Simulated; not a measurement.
# Simulated STM of Au(110)-(1x2) missing row, part 3 of 3

Aim: Tersoff-Hamann images and vacuum spectra of Au(110)-(1x2) missing row.

Plane-wave DFT, PBE, built-in PAW (the session's first sound run).

So far, work function, upper face (eV): step 2 (relaxation) 5.08; step 3 (band densities for the images) 5.11.

### Step 5. A changed input: kpoints.mp_grid.grid = [10, 25, 1]

Level of this step: plane-wave DFT, PBE, built-in PAW; Tersoff-Hamann images.

Another changed input: it repeats the earlier run that gave the images with kpoints.mp_grid.grid from [8, 20, 1] to [10, 25, 1]; its output block differs too.

input.yaml reads:

```yaml
crystal:
  lattice:
    - [8.16, 0.0, 0.0]
    - [0.0, 2.8849956672, 0.0]
    - [0.0, 0.0, 22.7699913345]
  atoms:
    - { symbol: Au, position: [0.0, 0.0, 0.3732983415] }
    - { symbol: Au, position: [0.5, 0.0, 0.3732983415] }
    - { symbol: Au, position: [0.25, 0.5, 0.4366491707] }
    - { symbol: Au, position: [0.75, 0.5, 0.4366491707] }
    - { symbol: Au, position: [0.0, 0.0, 0.5019797835] }
    - { symbol: Au, position: [0.5, 0.0, 0.5108764676] }
    - { symbol: Au, position: [0.2557972853, 0.5, 0.5730355317] }
    - { symbol: Au, position: [0.7442027147, 0.5, 0.5730355317] }
    - { symbol: Au, position: [0.0, 0.0, 0.628563139] }
kpoints:
  mp_grid: { grid: [10, 25, 1] }
hamiltonian:
  xc: pbe
scf:
  occupations: { method: fermi_dirac, width: 0.05 }
  convergence: { dr2_threshold: 1.0e-09 }
  n_extra_bands: 20
efield:
  axis: 3
  dipole_correction: true
  ramp_position: 0.97
  ramp_width: 0.06
output:
  band_densities: [{ e_range: [-0.5, 0] }, { e_range: [0, 0.5] }]
  write_potential: true
  write_density: true
  volumetric_format: npy
```

Launch:

```
$ dft run input.yaml --threads 4 --pin off --max-ram 6144MiB --backend cpu --events-out ev --progress --plain --runs-dir out
```

Numbers of over 12 decimals in the logs are rounded to 6 here.

Output:

```text
[...]
Crystal: 9 atoms, lattice volume = 536.041 Å³
Basis set: ecut = 420 eV, 10507 PW (Γ)
Bands: 106, of which v1, the nominal top of the filled ones, is band 86 counted from 1 (85 counted from 0)
Symmetry: 4 space group operations
[...]
k-points: 78 of 250
[...]
SCF iter   1: F=—  HF=-118341.356177 eV  |F-HF|=—  |Δ(HF+E_count)|=         —  Δρ=1.82e-3  dr2=1.18e-1  ethr=1.77e-3  p=-0.004 e·Å  D=-1.41e-3 V/Å  ΔV_dip=0.03 eV  dr2_dipole=3.47e-4  V_vac-E_F(+/−)=4.77/4.73 eV  ⟨swp⟩=7.3  Hψ=34481  notcnv=0  defer=476
[...]
SCF iter  10: F=-118341.367905 eV  HF=-118341.367905 eV  |F-HF|=1.24e-9  |Δ(HF+E_count)|=   8.54e-9  Δρ=1.79e-7  dr2=2.45e-10  ethr=1.00e-12  p=-0.008 e·Å  D=-2.78e-3 V/Å  ΔV_dip=0.06 eV  dr2_dipole=2.52e-11  V_vac-E_F(+/−)=5.10/5.04 eV  ⟨swp⟩=17.2  Hψ=35214  notcnv=0
SCF 1 converged in 10 iterations: F = -118341.367905 eV  dr2 = 2.45e-10
[...]
SCF converged after 10 iterations
Free energy (F): -118341.367905 eV
[...]
Internal energy: -118341.341885 eV  (E = F + TS)
E sigma→0 (E₀):  -118341.354895 eV
Entropy (-TS):   -0.026020 eV (-2.891 meV/atom)
Fermi energy:    2.204717 eV
Dipole field:    D = -0.002788 V/Å  (p = -0.008258 e·Å, saw-weighted, corrected)
Work function:   Φ+ = 5.0997 eV   Φ− = 5.0362 eV
[...]
--- Band table (eV; the first three rows and the last of 78) ---
  k-point 0: bands = [... 82 lower, 0.4975, 0.5358, 0.6014, 0.8039, 1.2348, 1.4056, 2.8607, 2.9245, ... 16 higher]
  k-point 1: bands = [... 82 lower, 0.3961, 0.5638, 0.6927, 0.7312, 1.3448, 1.4764, 2.9606, 2.9878, ... 16 higher]
  k-point 2: bands = [... 82 lower, 0.4135, 0.5365, 0.5936, 0.8456, 1.5787, 1.6580, 3.0648, 3.3179, ... 16 higher]
  k-point 77: bands = [... 82 lower, 2.4092, 3.1534, 3.2471, 3.5272, 3.9683, 4.4510, 4.8687, 5.3874, ... 16 higher]
--- Band densities, each state counted as filled ---
  window                                       electrons  max residual (eV)  cut levels
  e_range: [-0.5, 0]                            1.336000             4.2e-6           0
  e_range: [0, 0.5]                             1.496000             2.9e-5           0
```

Wall time 5.1 min (4 threads of Arm Neoverse N1, shared host); peak memory 4.4 GiB; 20 min of CPU time.

Numbers from this step:

```yaml
energy_at_zero_smearing: -118341.3549 eV
work_function_upper_face: 5.100 eV
work_function_lower_face: 5.036 eV
dipole_along_the_normal: -0.008258 e·Å
decay_constant_at_minus_0p5_v: 1.277 Å⁻¹
decay_constant_at_plus_0p5_v: 1.240 Å⁻¹
step_between_the_vacuum_levels: 0.06347 eV
```

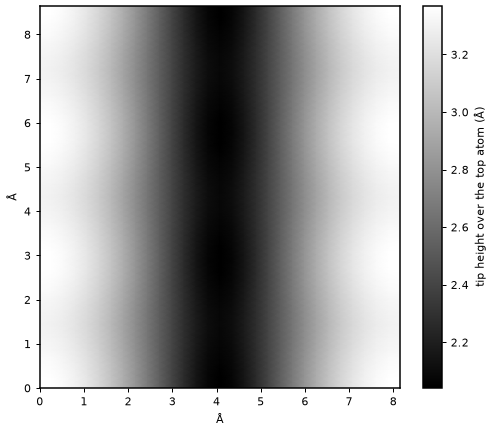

Tip height over the top atom over a1 and a2. Constant current at the density 3.666e-05 e/Å^3, sample bias -0.5 V. The cell is repeated, with its origin at the lower left corner.

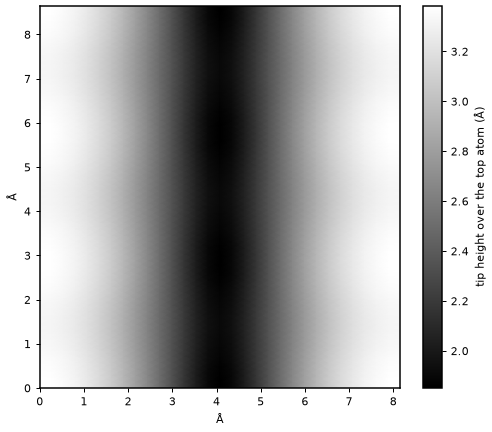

Tip height over the top atom over a1 and a2. Constant current at the density 3.636e-05 e/Å^3, sample bias +0.5 V. The cell is repeated, with its origin at the lower left corner.

| quantity | this run | earlier run | difference |
| --- | --- | --- | --- |
| work function, upper face (eV) | 5.100 | 5.113 | -0.013 |
| work function, lower face (eV) | 5.036 | 5.049 | -0.012 |
| dipole along the normal (e·Å) | -0.008258 | -0.008401 | 1.4e-4 |
| decay constant at -0.5 V (Å⁻¹) | 1.277 | 1.271 | 0.0062 |
| corrugation at -0.5 V, setpoint from 3 Å (Å) | 1.335 | 1.256 | 0.079 |
| decay constant at +0.5 V (Å⁻¹) | 1.240 | 1.235 | 0.0049 |
| corrugation at +0.5 V, setpoint from 3 Å (Å) | 1.539 | 1.507 | 0.031 |

What moves beyond 0.01 in its unit (for the dipole 0.5 % and 5e-5 e·Å, for corrugations under 0.1 Å a tenth of their size): corrugation at -0.5 V, setpoint from 3 Å (+0.0791 Å), corrugation at +0.5 V, setpoint from 3 Å (+0.0314 Å), dipole along the normal (+0.000143 e·Å), work function, upper face (-0.0134 eV) and work function, lower face (-0.0123 eV).

### Step 6. Results

- work function: 5.11 eV
- filled states, sample bias -0.1 V, setpoint the mean density at 3 Å: corrugation 1.1 Å, highest over Au
- filled states, sample bias -0.1 V, setpoint the mean density at 4.5 Å: corrugation 0.87 Å, highest 1.4 Å off the nearest upper atom (Au)
- filled states, sample bias -0.5 V, setpoint the mean density at 3 Å: corrugation 1.3 Å, highest over Au
- filled states, sample bias -0.5 V, setpoint the mean density at 4.5 Å: corrugation 0.92 Å, highest over Au
- filled states, sample bias -1 V, setpoint the mean density at 3 Å: corrugation 1.4 Å, highest over Au
- filled states, sample bias -1 V, setpoint the mean density at 4.5 Å: corrugation 1.0 Å, highest over Au
- empty states, sample bias +0.1 V, setpoint the mean density at 3 Å: corrugation 1.3 Å, highest over Au
- empty states, sample bias +0.1 V, setpoint the mean density at 4.5 Å: corrugation 0.99 Å, highest over Au
- empty states, sample bias +0.5 V, setpoint the mean density at 3 Å: corrugation 1.5 Å, highest over Au
- empty states, sample bias +0.5 V, setpoint the mean density at 4.5 Å: corrugation 1.2 Å, highest over Au
- empty states, sample bias +1 V, setpoint the mean density at 3 Å: corrugation 1.8 Å, highest over Au
- empty states, sample bias +1 V, setpoint the mean density at 4.5 Å: corrugation 1.4 Å, highest over Au

What this shows: The bright spots lie over Au or, by bias and height, over a site between the upper atoms in the filled states and over Au in the empty states, with corrugations from 0.87 to 1.8 Å. Between 3 and 5 Å the density falls as exp(−2κz) with κ from 1.16 to 1.29 Å⁻¹, so the current drops by a factor of 10 to 13 per ångström. Windows of 0.1 eV or less hold few states of the mesh, so their images are sensitive to sampling. The Tersoff-Hamann model takes an s-wave tip and leaves out forces between tip and sample. The in-plane cell was held at the value typed in, not relaxed. Spin-orbit coupling is left out, which matters for the bands of elements this heavy.

[Logs are printed without paths, hosts, clocks, repeated set-up lines and the standing remarks that a program may print on its own settings, such as how far it seeks lower states.]

[Hosts, paths, dates, database ids (printed as entryN), source tags and the programs' standing remarks are cut or masked in the printed files.]
